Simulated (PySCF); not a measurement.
# Run report: ZnH$_{2}$, single-point calculation

The run: single-point calculation of ZnH$_{2}$, multiplicity 3, SMILES [H][Zn][H]. Method and program: CCSDT/STO-3G, UHF (PySCF 2.14.0).

The run did not end well. The geometry is that of the parent species in another charge or spin state. The geometry comes from this level: GFN2-xTB.

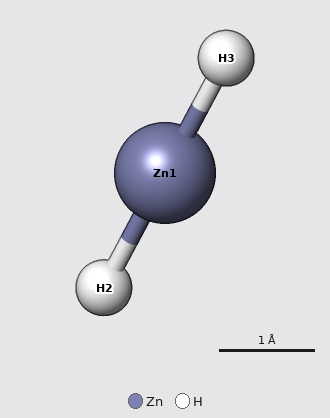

Fig. 1: The structure as given in the input (ball-and-stick view, seen at an oblique angle; atoms are numbered from 1 in the order of the input). Sticks mark near contacts.

## Input (run.py)
```python
from pyscf import gto, cc

molecule = gto.Mole()
molecule.atom = 'Zn 0.000210 0.000120 -0.000080; H -0.018120 -0.022340 1.498900; H 0.017920 0.022220 -1.498820'
molecule.basis = 'sto-3g'
molecule.max_memory = 1860
molecule.charge = 0
molecule.spin = 2
molecule.verbose = 4
molecule.build()

mf = molecule.UHF()
mf.conv_tol = 1e-10
mf.kernel()
if not mf.converged:
    mf = mf.newton().run(mf.mo_coeff, mf.mo_occ)

mycc = cc.CCSDT(mf, frozen=5)
mycc.kernel()
etot = mycc.e_tot
print('E = %.10f Eh' % etot)
```

Command:
```bash
OMP_NUM_THREADS=1 python run.py
```

## What the program printed
```
PySCF version 2.14.0

[INPUT] num. atoms = 3
[INPUT] num. electrons = 32
[INPUT] charge = 0
[INPUT] spin (= nelec alpha-beta = 2S) = 2
[INPUT] symmetry False subgroup None
[INPUT] Mole.unit = angstrom
[INPUT] Symbol           X                Y                Z      unit          X                Y                Z       unit  Magmom
[INPUT]  1 Zn     0.000210000000   0.000120000000  -0.000080000000 AA    0.000396842486   0.000226767135  -0.000151178090 Bohr   0.0
[INPUT]  2 H     -0.018120000000  -0.022340000000   1.498900000000 AA   -0.034241837377  -0.042216481623   2.832510488111 Bohr   0.0
[INPUT]  3 H      0.017920000000   0.022220000000  -1.498820000000 AA    0.033863892152   0.041989714488  -2.832359310021 Bohr   0.0

nuclear repulsion = 21.3558113892966
number of shells = 10
number of NR pGTOs = 60
number of NR cGTOs = 20
basis = sto-3g
ecp = {}

******** <class 'pyscf.scf.uhf.UHF'> ********
method = UHF
initial guess = minao
damping factor = 0
level_shift factor = 0
DIIS = <class 'pyscf.scf.diis.CDIIS'>
diis_start_cycle = 1
diis_space = 8
diis_damp = 0
SCF conv_tol = 1e-10
SCF conv_tol_grad = None
SCF max_cycles = 50
direct_scf = True
direct_scf_tol = 1e-13
number electrons alpha = 17  beta = 15
Set gradient conv threshold to 1e-05
init E= -1756.07712441794

WARN: alpha nocc = 17  HOMO -0.0445122504742636 >= LUMO -0.0445121653553047

WARN: beta  nocc = 15  HOMO -0.381595226334412 >= LUMO -0.381595226334385

WARN: HOMO -0.0445122504742636 >= LUMO -0.381595226334385

cycle= 1 E= -1758.45057119852  delta_E= -2.37  |g|= 0.124  |ddm|= 1.84
  alpha nocc = 17  HOMO = -0.122090627499614  LUMO = 0.429411402709206
  beta  nocc = 15  HOMO = -0.240928079954554  LUMO = 0.243138661401264
  HOMO = -0.1220906275  LUMO = 0.243138661401  gap/eV = 9.93840
cycle= 2 E= -1758.46318684411  delta_E= -0.0126  |g|= 0.0367  |ddm|= 0.201
  alpha nocc = 17  HOMO = -0.129204217467845  LUMO = 0.435509204664269
  beta  nocc = 15  HOMO = -0.247566833569054  LUMO = 0.241522354341299
  HOMO = -0.129204217468  LUMO = 0.241522354341  gap/eV = 10.08798
cycle= 3 E= -1758.46523071771  delta_E= -0.00204  |g|= 0.0167  |ddm|= 0.0941
  alpha nocc = 17  HOMO = -0.131706874747352  LUMO = 0.434983198061507
  beta  nocc = 15  HOMO = -0.242383667314306  LUMO = 0.241232450232006
  HOMO = -0.131706874747  LUMO = 0.241232450232  gap/eV = 10.14820
cycle= 4 E= -1758.46620639516  delta_E= -0.000976  |g|= 0.0143  |ddm|= 0.0708
  alpha nocc = 17  HOMO = -0.131595549167342  LUMO = 0.438446383943116
  beta  nocc = 15  HOMO = -0.230280834245683  LUMO = 0.24155339226813
  HOMO = -0.131595549167  LUMO = 0.241553392268  gap/eV = 10.15390
cycle= 5 E= -1758.46715660721  delta_E= -0.00095  |g|= 0.0141  |ddm|= 0.0787
  alpha nocc = 17  HOMO = -0.131797210149724  LUMO = 0.439947415185931
  beta  nocc = 15  HOMO = -0.226146743412387  LUMO = 0.240955054199505
  HOMO = -0.13179721015  LUMO = 0.2409550542  gap/eV = 10.14311
cycle= 6 E= -1758.4675414432  delta_E= -0.000385  |g|= 0.0141  |ddm|= 0.0329
  alpha nocc = 17  HOMO = -0.131532132047302  LUMO = 0.435720462163485
  beta  nocc = 15  HOMO = -0.240948103585609  LUMO = 0.242815492881942
  HOMO = -0.131532132047  LUMO = 0.242815492882  gap/eV = 10.18652
cycle= 7 E= -1758.46633000907  delta_E= 0.00121  |g|= 0.0139  |ddm|= 0.105
  alpha nocc = 17  HOMO = -0.134702379030084  LUMO = 0.441317187879667
  beta  nocc = 15  HOMO = -0.351993179669088  LUMO = 0.25574006337679
  HOMO = -0.13470237903  LUMO = 0.255740063377  gap/eV = 10.62448
cycle= 8 E= -1758.45424459222  delta_E= 0.0121  |g|= 0.0518  |ddm|= 0.992
  alpha nocc = 17  HOMO = -0.124398567134234  LUMO = 0.440069815144623
  beta  nocc = 15  HOMO = -0.313851008687081  LUMO = 0.258730233649859
  HOMO = -0.124398567134  LUMO = 0.25873023365  gap/eV = 10.42547
cycle= 9 E= -1758.46066380053  delta_E= -0.00642  |g|= 0.0359  |ddm|= 0.511
  alpha nocc = 17  HOMO = -0.117298945279454  LUMO = 0.513680766125609
  beta  nocc = 15  HOMO = -0.15477211498767  LUMO = 0.250011781086984
  HOMO = -0.117298945279  LUMO = 0.250011781087  gap/eV = 9.99503
cycle= 10 E= -1758.47109179052  delta_E= -0.0104  |g|= 0.0526  |ddm|= 1.07
  alpha nocc = 17  HOMO = -0.111166320445628  LUMO = 0.553138630210916
  beta  nocc = 15  HOMO = -0.142684094451054  LUMO = 0.25480594586407
  HOMO = -0.111166320446  LUMO = 0.254805945864  gap/eV = 9.95861
[... cycles 11 to 34 left out ...]
cycle= 35 E= -1758.47334927466  delta_E= 5.22e-07  |g|= 0.000104  |ddm|= 0.0175
  alpha nocc = 17  HOMO = -0.145438441503723  LUMO = 0.481731196333845
  beta  nocc = 15  HOMO = -0.158931325395374  LUMO = 0.214488924652157
  HOMO = -0.145438441504  LUMO = 0.214488924652  gap/eV = 9.79412
cycle= 36 E= -1758.47334922428  delta_E= 5.04e-08  |g|= 9.41e-05  |ddm|= 0.00527
  alpha nocc = 17  HOMO = -0.14547228682799  LUMO = 0.481725270665229
  beta  nocc = 15  HOMO = -0.158935817671199  LUMO = 0.214480912838743
  HOMO = -0.145472286828  LUMO = 0.214480912839  gap/eV = 9.79483
cycle= 37 E= -1758.47334924225  delta_E= -1.8e-08  |g|= 6.85e-05  |ddm|= 0.00266
  alpha nocc = 17  HOMO = -0.145397687024607  LUMO = 0.481714878415686
  beta  nocc = 15  HOMO = -0.15894164986967  LUMO = 0.214499580299977
  HOMO = -0.145397687025  LUMO = 0.2144995803  gap/eV = 9.79330
cycle= 38 E= -1758.47334934317  delta_E= -1.01e-07  |g|= 2.47e-05  |ddm|= 0.00501
  alpha nocc = 17  HOMO = -0.145443904933917  LUMO = 0.481715752195044
  beta  nocc = 15  HOMO = -0.158945366546373  LUMO = 0.214496337673065
  HOMO = -0.145443904934  LUMO = 0.214496337673  gap/eV = 9.79447
cycle= 39 E= -1758.47334935547  delta_E= -1.23e-08  |g|= 1.5e-05  |ddm|= 0.000927
  alpha nocc = 17  HOMO = -0.145439556855513  LUMO = 0.481716533309827
  beta  nocc = 15  HOMO = -0.158943346411311  LUMO = 0.214497141288633
  HOMO = -0.145439556856  LUMO = 0.214497141289  gap/eV = 9.79438
cycle= 40 E= -1758.47334935867  delta_E= -3.2e-09  |g|= 6.11e-06  |ddm|= 0.000483
  alpha nocc = 17  HOMO = -0.145448719786862  LUMO = 0.481715604656101
  beta  nocc = 15  HOMO = -0.158945254775901  LUMO = 0.214497093135403
  HOMO = -0.145448719787  LUMO = 0.214497093135  gap/eV = 9.79462
cycle= 41 E= -1758.47334935938  delta_E= -7.16e-10  |g|= 2.23e-06  |ddm|= 0.000346
  alpha nocc = 17  HOMO = -0.145445723139583  LUMO = 0.48171533545182
  beta  nocc = 15  HOMO = -0.158945370435868  LUMO = 0.214497589560609
  HOMO = -0.14544572314  LUMO = 0.214497589561  gap/eV = 9.79456
cycle= 42 E= -1758.47334935923  delta_E= 1.56e-10  |g|= 1.61e-06  |ddm|= 0.000101
  alpha nocc = 17  HOMO = -0.145445511399071  LUMO = 0.481715148410685
  beta  nocc = 15  HOMO = -0.158945524127264  LUMO = 0.214497781607023
  HOMO = -0.145445511399  LUMO = 0.214497781607  gap/eV = 9.79456
cycle= 43 E= -1758.47334935912  delta_E= 1.02e-10  |g|= 1.44e-06  |ddm|= 6.6e-05
  alpha nocc = 17  HOMO = -0.145445477022406  LUMO = 0.481715090811464
  beta  nocc = 15  HOMO = -0.158945569611482  LUMO = 0.214497821303466
  HOMO = -0.145445477022  LUMO = 0.214497821303  gap/eV = 9.79456
cycle= 44 E= -1758.47334935909  delta_E= 3.09e-11  |g|= 1.42e-06  |ddm|= 2.03e-05
  alpha nocc = 17  HOMO = -0.145445484325851  LUMO = 0.481715067357718
  beta  nocc = 15  HOMO = -0.158945594521348  LUMO = 0.214497823529961
  HOMO = -0.145445484326  LUMO = 0.21449782353  gap/eV = 9.79456
Extra cycle  E= -1758.4733493591  delta_E= -7.05e-12  |g|= 1.42e-06  |ddm|= 6.02e-06
converged SCF energy = -1758.4733493591  <S^2> = 2.3097646  2S+1 = 3.1998529

******** <class 'pyscf.cc.uccsdt.UCCSDT'> ********
UCCSDT nocc = (np.int64(12), np.int64(10)), nmo = (15, 15)
Allocating only the i<=j<=k part of the T3 amplitude in memory
frozen orbitals 5
max_cycle = 50
conv_tol = 1e-07
conv_tol_normt = 1e-06
diis with the T3 amplitude
diis_space = 6
diis_start_cycle = 0
diis_start_energy_diff = 1e+09
einsum_backend: numpy
_make_eris_incore_UCCSDT
blksize_o_aaa     8    blksize_v_aaa     5
blksize_o_aab     8    blksize_v_aab     5

WARN: A large `blksize_v_aaa` is being used, which may cause large memory consumption
      for storing contraction intermediates. If memory is sufficient, consider using
      `pyscf.cc.uccsdt_highm.UCCSDT` instead.

WARN: A large `blksize_v_aab` is being used, which may cause large memory consumption
      for storing contraction intermediates. If memory is sufficient, consider using
      `pyscf.cc.uccsdt_highm.UCCSDT` instead.

Approximate memory usage estimate
    T3 memory                 215 KB
    R3 memory                 215 KB
Init t2, MP2 energy = -0.0402617956070073
Init E_corr(UCCSDT) = -0.040261795611817
cycle =  1  E_corr(UCCSDT) = -0.053768255397  dE = -1.350645978488e-02  norm(d tamps) = 7.68945889e-02
cycle =  2  E_corr(UCCSDT) = -0.061821519031  dE = -8.053263634196e-03  norm(d tamps) = 5.13601391e-02
cycle =  3  E_corr(UCCSDT) = -0.074395277233  dE = -1.257375820163e-02  norm(d tamps) = 4.00964886e-02
cycle =  4  E_corr(UCCSDT) = -0.078452137703  dE = -4.056860470045e-03  norm(d tamps) = 2.42127248e-02
cycle =  5  E_corr(UCCSDT) = -0.082189822311  dE = -3.737684608317e-03  norm(d tamps) = 1.81462858e-02
cycle =  6  E_corr(UCCSDT) = -0.084004206678  dE = -1.814384367505e-03  norm(d tamps) = 1.01043842e-02
cycle =  7  E_corr(UCCSDT) = -0.084661282123  dE = -6.570754450328e-04  norm(d tamps) = 7.14134956e-03
cycle =  8  E_corr(UCCSDT) = -0.085103884462  dE = -4.426023383344e-04  norm(d tamps) = 5.22415887e-03
cycle =  9  E_corr(UCCSDT) = -0.085726534198  dE = -6.226497366543e-04  norm(d tamps) = 3.87031104e-03
cycle = 10  E_corr(UCCSDT) = -0.085975593651  dE = -2.490594526885e-04  norm(d tamps) = 2.03553132e-03
cycle = 11  E_corr(UCCSDT) = -0.086113365159  dE = -1.377715074447e-04  norm(d tamps) = 1.22588042e-03
cycle = 12  E_corr(UCCSDT) = -0.086131970146  dE = -1.860498722196e-05  norm(d tamps) = 9.28049494e-04
cycle = 13  E_corr(UCCSDT) = -0.086127350968  dE =  4.619177894960e-06  norm(d tamps) = 8.54671274e-04
cycle = 14  E_corr(UCCSDT) = -0.086107172616  dE =  2.017835216704e-05  norm(d tamps) = 8.12791654e-04
cycle = 15  E_corr(UCCSDT) = -0.086098752144  dE =  8.420471497975e-06  norm(d tamps) = 7.72990941e-04
cycle = 16  E_corr(UCCSDT) = -0.086099789063  dE = -1.036919161534e-06  norm(d tamps) = 7.52925949e-04
cycle = 17  E_corr(UCCSDT) = -0.086102014895  dE = -2.225831139582e-06  norm(d tamps) = 7.45037456e-04
cycle = 18  E_corr(UCCSDT) = -0.086104657600  dE = -2.642705169378e-06  norm(d tamps) = 7.41431821e-04
cycle = 19  E_corr(UCCSDT) = -0.086103488846  dE =  1.168753860983e-06  norm(d tamps) = 7.37175947e-04
cycle = 20  E_corr(UCCSDT) = -0.086100627480  dE =  2.861365960533e-06  norm(d tamps) = 7.31950668e-04
cycle = 21  E_corr(UCCSDT) = -0.086100663900  dE = -3.641980964031e-08  norm(d tamps) = 7.24263535e-04
cycle = 22  E_corr(UCCSDT) = -0.086107453622  dE = -6.789722495390e-06  norm(d tamps) = 7.16131375e-04
cycle = 23  E_corr(UCCSDT) = -0.086126364798  dE = -1.891117615557e-05  norm(d tamps) = 7.05435528e-04
cycle = 24  E_corr(UCCSDT) = -0.086157208834  dE = -3.084403584955e-05  norm(d tamps) = 6.87875870e-04
cycle = 25  E_corr(UCCSDT) = -0.086202497330  dE = -4.528849543772e-05  norm(d tamps) = 6.60542238e-04
cycle = 26  E_corr(UCCSDT) = -0.086269716608  dE = -6.721927887345e-05  norm(d tamps) = 6.22288865e-04
cycle = 27  E_corr(UCCSDT) = -0.086344536891  dE = -7.482028210058e-05  norm(d tamps) = 5.71949640e-04
cycle = 28  E_corr(UCCSDT) = -0.086387479067  dE = -4.294217662451e-05  norm(d tamps) = 5.31530590e-04
cycle = 29  E_corr(UCCSDT) = -0.086411658883  dE = -2.417981591385e-05  norm(d tamps) = 5.17108624e-04
cycle = 30  E_corr(UCCSDT) = -0.086418309472  dE = -6.650588420337e-06  norm(d tamps) = 5.12330539e-04
cycle = 31  E_corr(UCCSDT) = -0.086415927875  dE =  2.381596556036e-06  norm(d tamps) = 5.12840260e-04
cycle = 32  E_corr(UCCSDT) = -0.086414329741  dE =  1.598133710826e-06  norm(d tamps) = 5.12018193e-04
cycle = 33  E_corr(UCCSDT) = -0.086408012600  dE =  6.317141404324e-06  norm(d tamps) = 5.09846857e-04
cycle = 34  E_corr(UCCSDT) = -0.086392823799  dE =  1.518880101641e-05  norm(d tamps) = 5.03524431e-04
cycle = 35  E_corr(UCCSDT) = -0.086379422072  dE =  1.340172715485e-05  norm(d tamps) = 4.95975753e-04
cycle = 36  E_corr(UCCSDT) = -0.086371627215  dE =  7.794857191837e-06  norm(d tamps) = 4.92117629e-04
cycle = 37  E_corr(UCCSDT) = -0.086365155702  dE =  6.471512353834e-06  norm(d tamps) = 4.90212138e-04
cycle = 38  E_corr(UCCSDT) = -0.086366397796  dE = -1.242093942699e-06  norm(d tamps) = 4.89084775e-04
cycle = 39  E_corr(UCCSDT) = -0.086363174404  dE =  3.223392193566e-06  norm(d tamps) = 4.89961951e-04
cycle = 40  E_corr(UCCSDT) = -0.086363648776  dE = -4.743724480172e-07  norm(d tamps) = 4.87374400e-04
cycle = 41  E_corr(UCCSDT) = -0.086388990791  dE = -2.534201507802e-05  norm(d tamps) = 4.83317713e-04
cycle = 42  E_corr(UCCSDT) = -0.086456556612  dE = -6.756582068737e-05  norm(d tamps) = 4.37745300e-04
cycle = 43  E_corr(UCCSDT) = -0.086574951285  dE = -1.183946730950e-04  norm(d tamps) = 3.65577644e-04
cycle = 44  E_corr(UCCSDT) = -0.086623322594  dE = -4.837130927242e-05  norm(d tamps) = 2.58181415e-04
cycle = 45  E_corr(UCCSDT) = -0.086667011766  dE = -4.368917124592e-05  norm(d tamps) = 2.14424769e-04
cycle = 46  E_corr(UCCSDT) = -0.086680724132  dE = -1.371236673707e-05  norm(d tamps) = 1.58904255e-04
cycle = 47  E_corr(UCCSDT) = -0.086686453868  dE = -5.729735877730e-06  norm(d tamps) = 1.38180545e-04
cycle = 48  E_corr(UCCSDT) = -0.086679619578  dE =  6.834290762786e-06  norm(d tamps) = 1.13025795e-04
cycle = 49  E_corr(UCCSDT) = -0.086672703759  dE =  6.915818302464e-06  norm(d tamps) = 9.48688506e-05
cycle = 50  E_corr(UCCSDT) = -0.086666501722  dE =  6.202036914219e-06  norm(d tamps) = 7.05979282e-05
```

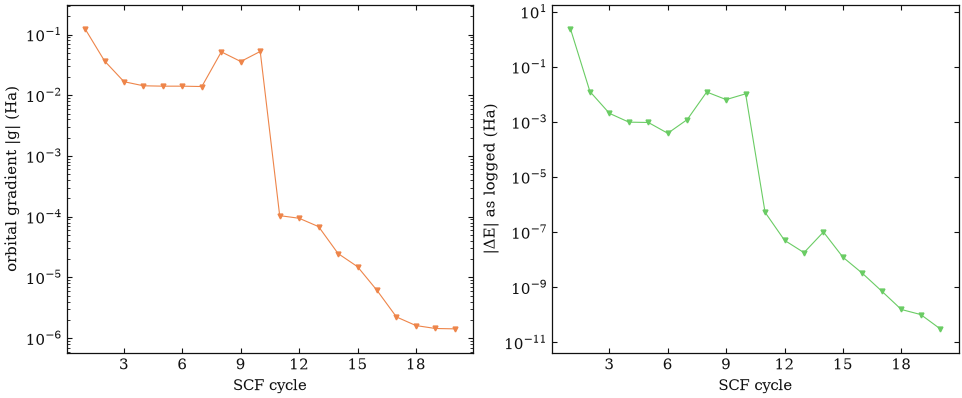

Fig. 2: Convergence of the self-consistent field: orbital gradient |g| and size of the energy change against the SCF cycle. All cycles printed in the log are drawn one after another.

```
UCCSDT not converged
E(UCCSDT) = -1758.560015860824   E_corr = -0.0866665017223634
E_corr(same-spin) = -0.00297417907337673
E_corr(oppo-spin) = -0.0836923226489867
E = -1758.5600158608 Eh
```

## Outcome

```tsv
quantity	value
outcome	not converged
total energy	−1758.560016 hartree
SCF energy	−1758.473349 hartree
correlation energy	−0.086667 hartree
basis functions	20
T1 diagnostic	0.042
⟨S²⟩	2.310
hardware	1 thread of Arm Neoverse V1, 24 GiB of memory available, shared host
wall time	11 s
peak memory	0.13 GiB
```

The run did not converge. Its last values are not results. The record of the run, not the program, notes: logged alpha LUMO and gap are faulty; spin contamination.
